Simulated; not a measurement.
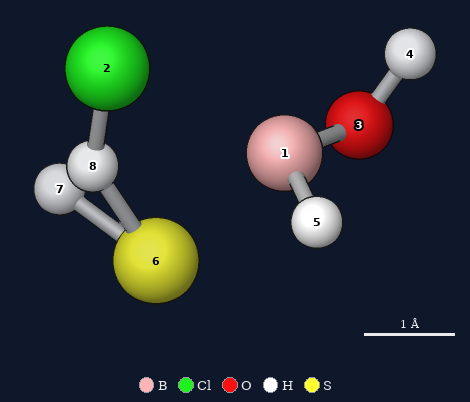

The structure as given in the input (ball-and-stick view, seen at a tilt; atoms are numbered from 1 in the order of the input).

Geometry relaxation, with input and output: BH$_{4}$SClO

System: BH$_{4}$SClO.
Method: RKS B3LYP-D4/6-31G*.

The input holds or restrains some coordinates. It belongs to a series of runs on one base structure; here: pulled along the bonds that form and break, towards end A. Figures and captions count atoms from 1; the log counts them from 0 in places.

### Input
```yaml
crystal:
  periodic: [false, false, false]
  atoms:
    - { symbol: B, position_ang: [0.0, 0.0, 0.0] }
    - { symbol: Cl, position_ang: [0.0, 0.0, 2.21] }
    - { symbol: O, position_ang: [1.2211, 0.0, -0.705] }
    - { symbol: H, position_ang: [1.5209, -0.9519, -0.8599] }
    - { symbol: H, position_ang: [-1.0305, 0.0, -0.595] }
    - { symbol: S, position_ang: [0.0982, 2.076, 0.6906] }
    - { symbol: H, position_ang: [0.6507, 2.1151, 1.9763] }
    - { symbol: H, position_ang: [0.0608, 1.2857, 1.8263] }
basis:
  gaussian: { orbitals: "6-31G*" }
hamiltonian:
  xc: b3lyp
  dispersion: d4
relax:
  f_tol: 0.15
  max_steps: 25
  restrain:
    - { distance: [0, 5], at: 3.09, k: 30.0 }
    - { distance: [7, 1], at: 2.57, k: 30.0 }
    - { distance: [0, 1], at: 1.86, k: 30.0 }
    - { distance: [7, 5], at: 1.4, k: 30.0 }
output:
  orbitals: {}
```

Hardware: 1 thread of Intel Xeon @ 2.50GHz (Skylake/Cascade Lake), 32 GiB of memory available, shared host.

Launched with:
```bash
dft run input.yaml --threads 1 --pin off --max-ram 2048MiB --backend cpu --events-out ev --progress --plain --runs-dir out
```

### What the program printed
```
The last accepted step is kept in [file] (removed where the run ends without a failure and the disk answers)
Engine: dft, x86_64-unknown-linux-gnu
Functional definition: B3LYP
  parameter a0 = 0.2
  parameter ax = 0.72
  parameter ac = 0.81
  exchange = (1 - a0 - ax)*slater_x + ax*b88_x + a0*exact_x
  correlation = (1 - ac)*vwn_rpa_c + ac*lyp_c
799 factors; integrals over basis functions are off by at most 6.9e-4 eV
mean field evaluation 1: about -26138.7857 eV, gradient 4.7e1 eV
mean field evaluation 2: about -26125.8075 eV, gradient 9.4e1 eV
mean field evaluation 4: about -26142.8663 eV, gradient 2.9e0 eV
mean field evaluation 8: about -26142.9056 eV, gradient 5.7e-2 eV
mean field evaluation 16: about -26142.9056 eV, gradient 1.2e-5 eV
mean field -26142.90560664 eV, -960.7340607463 hartree, gradient 1.2e-5 eV, S^2 0.000000; 0 other end points of the search recorded, 0 dependent functions left out
the calculation of the forces begins
reference -26142.90583107 eV, -960.7340689940 hartree; 25, 25 occupied and 51, 51 virtual orbitals, 799 factors
relax step   1: F+E_penalty+E_count = -26143.20500468 eV  Δ(F+E_penalty+E_count) = +0.000e0 eV  max|allowed force component| = 8.036e0 eV/Å  E_restraint = 36.56861044 eV  max|allowed force component, restraints' pulls added| = 4.327e1 eV/Å  Δτ_max = 0.0000 Å  (27 SCF iters, accepted)
  distance B 0 - S 5 = 2.1901 Å
  distance H 7 - Cl 1 = 1.3431 Å
  distance B 0 - Cl 1 = 2.2100 Å
  distance H 7 - S 5 = 1.3841 Å
these checks for a lower state are left out or cut short: starts, cluster_reference, orbital_swaps, neighbouring_geometries, increment
799 factors; integrals over basis functions are off by at most 6.1e-4 eV
mean field -26144.25575547 eV, -960.7836778005 hartree, gradient 1.2e-5 eV, S^2 0.000000; 0 other end points of the search recorded, 0 dependent functions left out
[... from here on the field's lines of each further geometry are left out, up to the last ...]
relax step   2: F+E_penalty+E_count = -26144.54626461 eV  Δ(F+E_penalty+E_count) = -1.341e0 eV  max|allowed force component| = 3.273e0 eV/Å  E_restraint = 20.11334249 eV  max|allowed force component, restraints' pulls added| = 2.980e1 eV/Å  Δτ_max = 0.1948 Å  (34 SCF iters, accepted)
relax step   3: F+E_penalty+E_count = -26144.94527458 eV  Δ(F+E_penalty+E_count) = -3.990e-1 eV  max|allowed force component| = 2.609e0 eV/Å  E_restraint = 8.50346529 eV  max|allowed force component, restraints' pulls added| = 1.865e1 eV/Å  Δτ_max = 0.1949 Å  (34 SCF iters, accepted)
relax step   4: F+E_penalty+E_count = -26145.39185236 eV  Δ(F+E_penalty+E_count) = -4.466e-1 eV  max|allowed force component| = 2.904e0 eV/Å  E_restraint = 2.22600199 eV  max|allowed force component, restraints' pulls added| = 9.281e0 eV/Å  Δτ_max = 0.1949 Å  (28 SCF iters, accepted)
relax step   5: F+E_penalty+E_count = -26146.36732310 eV  Δ(F+E_penalty+E_count) = -9.755e-1 eV  max|allowed force component| = 2.312e0 eV/Å  E_restraint = 0.08435255 eV  max|allowed force component, restraints' pulls added| = 2.504e0 eV/Å  Δτ_max = 0.1949 Å  (28 SCF iters, accepted)
relax step   6: F+E_penalty+E_count = -26147.46785198 eV  Δ(F+E_penalty+E_count) = -1.101e0 eV  max|allowed force component| = 1.907e0 eV/Å  E_restraint = 0.02104170 eV  max|allowed force component, restraints' pulls added| = 2.265e0 eV/Å  Δτ_max = 0.2000 Å  (28 SCF iters, accepted)
relax step   7: F+E_penalty+E_count = -26148.23014512 eV  Δ(F+E_penalty+E_count) = -7.623e-1 eV  max|allowed force component| = 2.546e0 eV/Å  E_restraint = 0.02895863 eV  max|allowed force component, restraints' pulls added| = 2.546e0 eV/Å  Δτ_max = 0.1947 Å  (28 SCF iters, accepted)
relax step   8: F+E_penalty+E_count = -26148.58726452 eV  Δ(F+E_penalty+E_count) = -3.571e-1 eV  max|allowed force component| = 1.577e0 eV/Å  E_restraint = 0.02028861 eV  max|allowed force component, restraints' pulls added| = 1.577e0 eV/Å  Δτ_max = 0.2000 Å  (28 SCF iters, accepted)
relax step   9: F+E_penalty+E_count = -26148.79089700 eV  Δ(F+E_penalty+E_count) = -2.036e-1 eV  max|allowed force component| = 7.532e-1 eV/Å  E_restraint = 0.01199844 eV  max|allowed force component, restraints' pulls added| = 5.712e-1 eV/Å  Δτ_max = 0.2000 Å  (27 SCF iters, accepted)
relax step  10: F+E_penalty+E_count = -26148.83353676 eV  Δ(F+E_penalty+E_count) = -4.264e-2 eV  max|allowed force component| = 6.355e-1 eV/Å  E_restraint = 0.01329398 eV  max|allowed force component, restraints' pulls added| = 2.536e-1 eV/Å  Δτ_max = 0.1479 Å  (27 SCF iters, accepted)
the calculation of the forces begins
reference -26148.59359998 eV, -960.9430906460 hartree; 25, 25 occupied and 51, 51 virtual orbitals, 800 factors
relax step  11: F+E_penalty+E_count = -26148.84130817 eV  Δ(F+E_penalty+E_count) = -7.771e-3 eV  max|allowed force component| = 6.438e-1 eV/Å  E_restraint = 0.01526658 eV  max|allowed force component, restraints' pulls added| = 1.063e-1 eV/Å  Δτ_max = 0.1060 Å  (27 SCF iters, accepted)
  distance B 0 - S 5 = 3.0963 Å
  distance H 7 - Cl 1 = 2.5753 Å
  distance B 0 - Cl 1 = 1.8386 Å
  distance H 7 - S 5 = 1.3778 Å
800 factors; integrals over basis functions are off by at most 7.0e-4 eV
mean field evaluation 96: about -26148.5813 eV, gradient 3.3e-1 eV
```

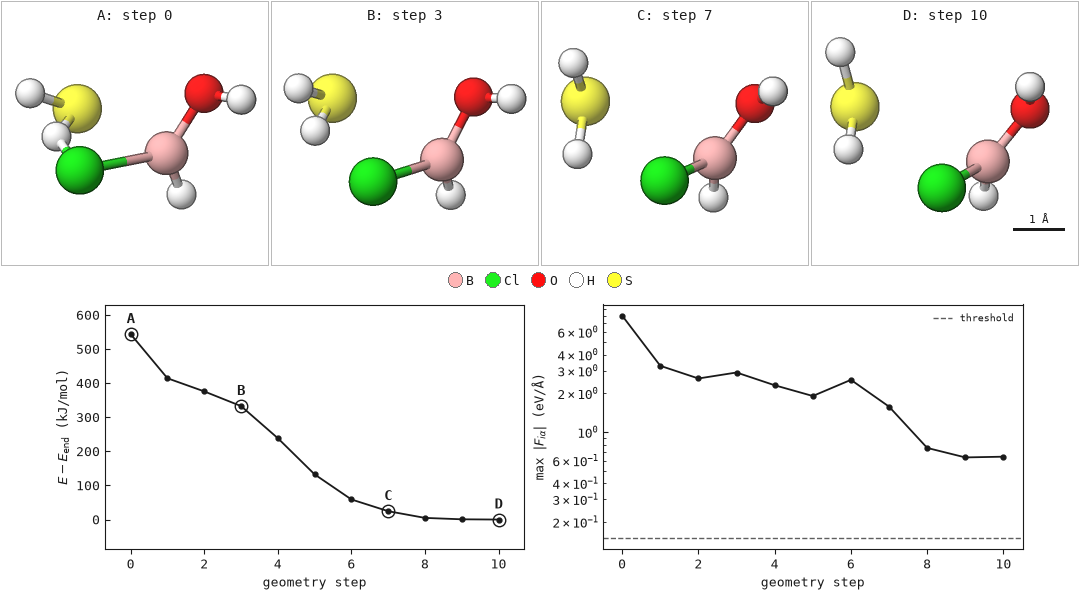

Frames of the restrained relaxation (ball-and-stick view, seen at a tilt) above the curves, on which the letters mark them (the first geometry is step 0 here and step 1 in the log).

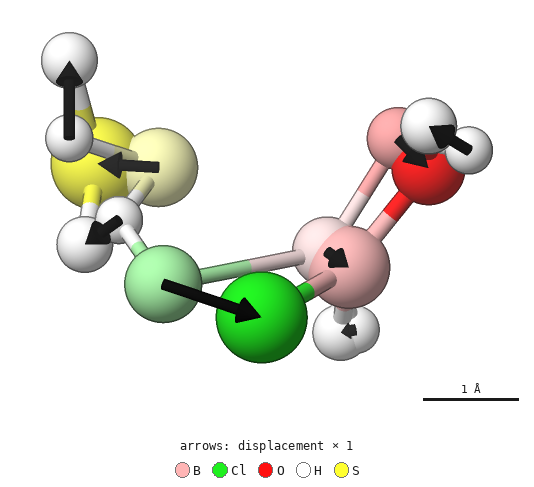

Start (faint) and end (solid) with the displacements as black arrows, at true length (ball-and-stick view, seen at a tilt). The two geometries are laid on each other by the best rigid fit. Cl2 moves most after the best rigid fit: 1.13 Å. By element the largest moves are Cl 1.13 Å, H 0.90 Å, S 0.66 Å, O 0.45 Å, B 0.31 Å. Among the contacts that change: Cl2–H8 1.343 → 2.575 Å, B1–Cl2 2.210 → 1.839 Å, B1–O3 1.410 → 1.340 Å, S6–H7 1.400 → 1.351 Å. Bonds break: Cl2–H8 (1.34 → 2.58 Å). Among the angles that change: H7–S6–H8 43.4° → 92.5°, B1–O3–H4 109.5° → 113.2°, Cl2–B1–H5 120.0° → 117.5°. After 10 geometry steps the energy has fallen by 543.8 kJ/mol. Largest force component: 8 eV/Å at the start, 0.64 eV/Å at the end. (Atoms are counted from 1 in the order of the input.)

```
mean field -26148.59336877 eV, -960.9430821491 hartree, gradient 1.4e-5 eV, S^2 0.000000; 1 other end points of the search recorded, 0 dependent functions left out
the calculation of the forces begins
reference -26148.59359998 eV, -960.9430906460 hartree; 25, 25 occupied and 51, 51 virtual orbitals, 800 factors
Total energy: -26148.84153938 eV, -960.9522022508 hartree
Atom 0 at    -0.070003    -0.292268    -0.067317 Å, force    -0.036155    -0.372083     0.463143 eV/Å
Atom 1 at    -0.088212    -0.942055     1.652553 Å, force     0.045501     0.025443    -0.513210 eV/Å
Atom 2 at     1.026169    -0.431101    -0.825835 Å, force    -0.052055     0.028948     0.009413 eV/Å
Atom 3 at     1.771146    -0.831182    -0.351651 Å, force     0.047836    -0.012582     0.010299 eV/Å
Atom 4 at    -1.086254     0.125492    -0.503206 Å, force    -0.001772     0.023570    -0.053794 eV/Å
Atom 5 at     0.031148     2.586075     1.069234 Å, force    -0.147257    -0.342597     0.501095 eV/Å
Atom 6 at     1.265225     2.706990     1.604299 Å, force    -0.008423     0.005495    -0.011596 eV/Å
Atom 7 at    -0.328017     1.602950     1.965223 Å, force     0.152326     0.643806    -0.405349 eV/Å
Dipole moment:     0.401827    -0.086648     0.107101 e Å
```

### Trajectory as extended XYZ (Å, eV, eV/Å), 11 frames, from step=1 to step=11
```
8
Properties=species:S:1:pos:R:3:forces:R:3 step=1 energy=-26143.20500
B     0.0000    0.0000    0.0000    2.4320   3.5706  -0.7161
Cl    0.0000    0.0000    2.2100   -0.5338  -8.0362   2.6338
O     1.2211    0.0000   -0.7050   -0.6801  -3.0937   1.3086
H     1.5209   -0.9519   -0.8599   -0.3436   1.4138  -0.1157
H    -1.0305    0.0000   -0.5950   -0.4421  -0.7678   0.8984
S     0.0982    2.0760    0.6906    0.0204   5.5485  -4.4369
H     0.6507    2.1151    1.9763    1.3203   1.8491  -1.4290
H     0.0608    1.2857    1.8263   -1.7732  -0.4843   1.8568
8
Properties=species:S:1:pos:R:3:forces:R:3 step=2 energy=-26144.54627
B     0.0074   -0.1063    0.0236    1.6375   2.9053  -0.4176
Cl   -0.0106   -0.1932    2.1875   -0.1443  -3.2734  -0.5032
O     1.2137   -0.0215   -0.6915   -1.1528  -2.3724   1.4319
H     1.5229   -0.9478   -0.8641    0.0843   0.7465  -0.1019
H    -1.0312   -0.0083   -0.5843   -0.0459  -0.6787   1.0127
S     0.1034    2.2574    0.7004   -0.0767   2.4881  -1.4514
H     0.6665    2.1370    1.9685    1.6991   1.8791  -0.3816
H     0.0491    1.4076    1.8033   -2.0011  -1.6945   0.4112
8
Properties=species:S:1:pos:R:3:forces:R:3 step=3 energy=-26144.94527
B     0.0120   -0.2113    0.0555    0.8347   2.5385  -0.2974
Cl   -0.0126   -0.3801    2.1321    0.0306  -1.5168  -1.8284
O     1.1991   -0.0404   -0.6760   -1.3643  -1.9578   1.5112
H     1.5265   -0.9444   -0.8644    0.4334   0.2898  -0.1416
H    -1.0281   -0.0143   -0.5725    0.3070  -0.7842   1.1819
S     0.1081    2.3990    0.7154    0.0579   1.6106  -0.6850
H     0.6858    2.1570    1.9701    2.3102   2.1158   0.1365
H     0.0305    1.5594    1.7830   -2.6094  -2.2960   0.1227
8
Properties=species:S:1:pos:R:3:forces:R:3 step=4 energy=-26145.39185
B     0.0118   -0.2922    0.0875    0.2919   2.3402  -0.4203
Cl   -0.0075   -0.5552    2.0467    0.0813  -0.6397  -2.0612
O     1.1800   -0.0652   -0.6541   -1.2641  -1.6477   1.3942
H     1.5346   -0.9457   -0.8644    0.6182   0.0433  -0.1336
H    -1.0218   -0.0284   -0.5525    0.4261  -0.8566   1.2688
S     0.1177    2.5270    0.7255    0.3685   0.9597   0.0160
H     0.7241    2.1909    1.9726    2.3822   1.9427  -0.1575
H    -0.0178    1.6935    1.7820   -2.9041  -2.1418   0.0937
8
Properties=species:S:1:pos:R:3:forces:R:3 step=5 energy=-26146.36732
B     0.0036   -0.3251    0.0935    0.3110   1.5523  -0.3795
Cl    0.0136   -0.7073    1.9267   -0.0064  -0.2563  -1.3225
O     1.1653   -0.1076   -0.6298   -0.8975  -1.1170   0.7571
H     1.5554   -0.9632   -0.8588    0.5888  -0.0354  -0.0025
H    -1.0223   -0.0646   -0.5101    0.1183  -0.5380   0.8936
S     0.1471    2.6461    0.7521    0.5347  -0.5375   1.9168
H     0.8172    2.2517    1.9630    1.6626   1.5021  -1.0426
H    -0.1587    1.7949    1.8066   -2.3116  -0.5702  -0.8205
8
Properties=species:S:1:pos:R:3:forces:R:3 step=6 energy=-26147.46785
B     0.0059   -0.3043    0.0465    0.1790   1.1751  -0.0980
Cl    0.0517   -0.6903    1.8614    0.0698  -0.4215  -1.0191
O     1.1386   -0.1609   -0.7184   -0.6703  -1.4594   0.3382
H     1.6474   -0.9972   -0.7559    0.2592   0.5931   0.2670
H    -1.0590   -0.0276   -0.4531    0.2512  -0.2825   0.4896
S     0.1405    2.6575    0.8560    0.1312  -0.8726   1.7966
H     0.9511    2.2258    1.8739    1.6870   1.0274  -0.8022
H    -0.3552    1.8218    1.8330   -1.9071   0.2404  -0.9720
8
Properties=species:S:1:pos:R:3:forces:R:3 step=7 energy=-26148.23015
B     0.0035   -0.2906    0.0053   -0.0932   0.7913   0.2077
Cl    0.0832   -0.6959    1.7959    0.1490  -0.5188  -0.6627
O     1.1041   -0.2084   -0.7908    0.5555  -2.5463   0.3159
H     1.7233   -1.0113   -0.6626   -0.9238   1.9646   0.0319
H    -1.0941   -0.0080   -0.3993    0.3810  -0.0989   0.0938
S     0.1576    2.6582    0.9465   -0.7688  -0.9495   1.4426
H     1.0933    2.2485    1.8130    1.0705   0.4125  -0.2664
H    -0.5496    1.8323    1.8353   -0.3702   0.9450  -1.1626
8
Properties=species:S:1:pos:R:3:forces:R:3 step=8 energy=-26148.58726
B    -0.0068   -0.2514   -0.0117   -0.1562  -0.0607   0.3495
Cl    0.0497   -0.7980    1.7403    0.1144  -0.2223  -0.5550
O     1.0815   -0.2823   -0.8061    0.5447  -1.5767   0.2019
H     1.7294   -1.0077   -0.5598   -0.6892   1.3801  -0.0780
H    -1.0883    0.0428   -0.4193    0.2314   0.1709   0.0294
S     0.0836    2.6728    1.0061   -0.3298  -0.9082   1.1263
H     1.1827    2.4137    1.7443    0.3904   0.3473  -0.2715
H    -0.5105    1.7349    1.8494   -0.1059   0.8696  -0.8025
8
Properties=species:S:1:pos:R:3:forces:R:3 step=9 energy=-26148.79090
B    -0.0166   -0.2477   -0.0356   -0.2096  -0.3561   0.5927
Cl    0.0026   -0.9015    1.6884    0.0682   0.0102  -0.5941
O     1.0537   -0.3864   -0.8266    0.3543  -0.5712   0.0924
H     1.7439   -0.9708   -0.4431   -0.2745   0.5277  -0.1285
H    -1.0494    0.1739   -0.4277    0.0507   0.0864  -0.0674
S     0.0022    2.6471    1.0598   -0.1326  -0.5964   0.7125
H     1.2240    2.5722    1.6296    0.0724   0.1463  -0.0954
H    -0.4392    1.6382    1.8987    0.0711   0.7532  -0.5122
8
Properties=species:S:1:pos:R:3:forces:R:3 step=10 energy=-26148.83354
B    -0.0597   -0.2759   -0.0516    0.1940  -0.5106   0.4818
Cl   -0.0406   -0.8929    1.6834    0.0189   0.0287  -0.5474
O     1.0199   -0.4434   -0.8318   -0.1359   0.1135  -0.0976
H     1.7948   -0.8378   -0.4033   -0.0719   0.0090   0.1261
H    -1.0840    0.1245   -0.4842   -0.0018   0.0447  -0.0340
S     0.0413    2.6041    1.0707   -0.2469  -0.3060   0.4157
H     1.2729    2.6055    1.6216    0.0058  -0.0149   0.0298
H    -0.4234    1.6407    1.9385    0.2378   0.6355  -0.3744
8
Properties=species:S:1:pos:R:3:forces:R:3 step=11 energy=-26148.84131
B    -0.0700   -0.2923   -0.0673   -0.0362  -0.3721   0.4631
Cl   -0.0882   -0.9421    1.6526    0.0455   0.0254  -0.5132
O     1.0262   -0.4311   -0.8258   -0.0521   0.0289   0.0094
H     1.7711   -0.8312   -0.3517    0.0478  -0.0126   0.0103
H    -1.0863    0.1255   -0.5032   -0.0018   0.0236  -0.0538
S     0.0311    2.5861    1.0692   -0.1473  -0.3426   0.5011
H     1.2652    2.7070    1.6043   -0.0084   0.0055  -0.0116
H    -0.3280    1.6030    1.9652    0.1523   0.6438  -0.4053
```

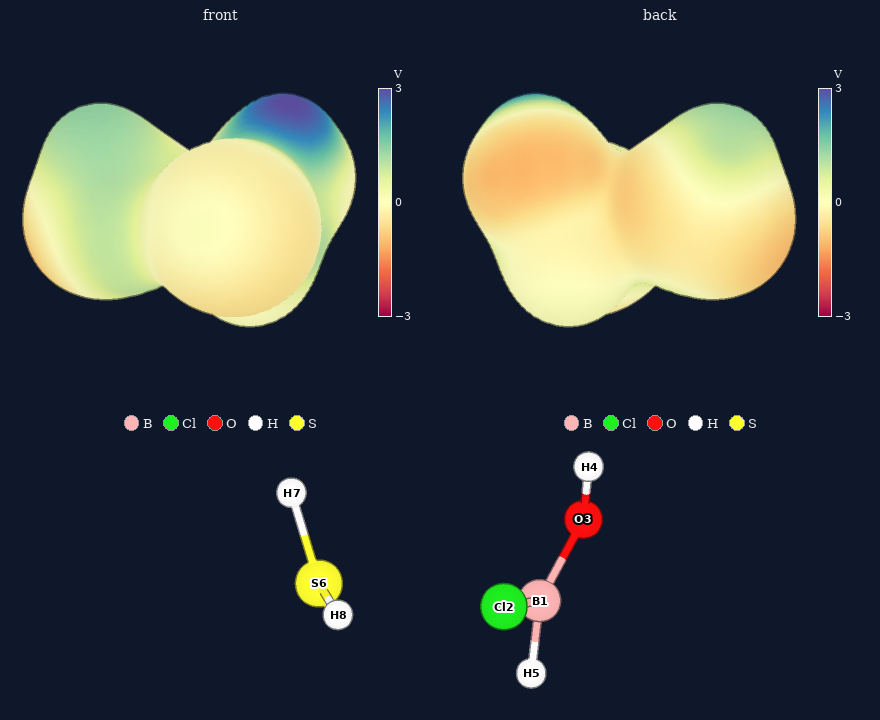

The electrostatic potential painted on the density surface at 0.002 e/bohr³, seen at a tilt and from behind; red is negative and blue positive. The bare structure is drawn below in the same view.

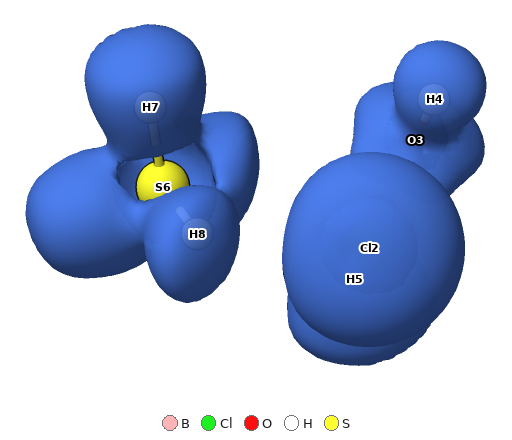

Isosurface of the electron localisation function at 0.75 (blue), seen at a tilt. Core shells and regions of very low density are left out. Values along some short contacts: B1···S6 (3.10 Å): the ELF is only about 0.20 between them.

### Results in brief

```tsv
quantity	value
outcome	converged under the restraints of the input
total energy	−26148.8415 eV
mean-field energy	−26148.5936 eV
largest force (length of the vector) at the end, held atoms and coordinates included	0.776 eV/Å
wall time	44 s
peak memory	0.17 GiB
```
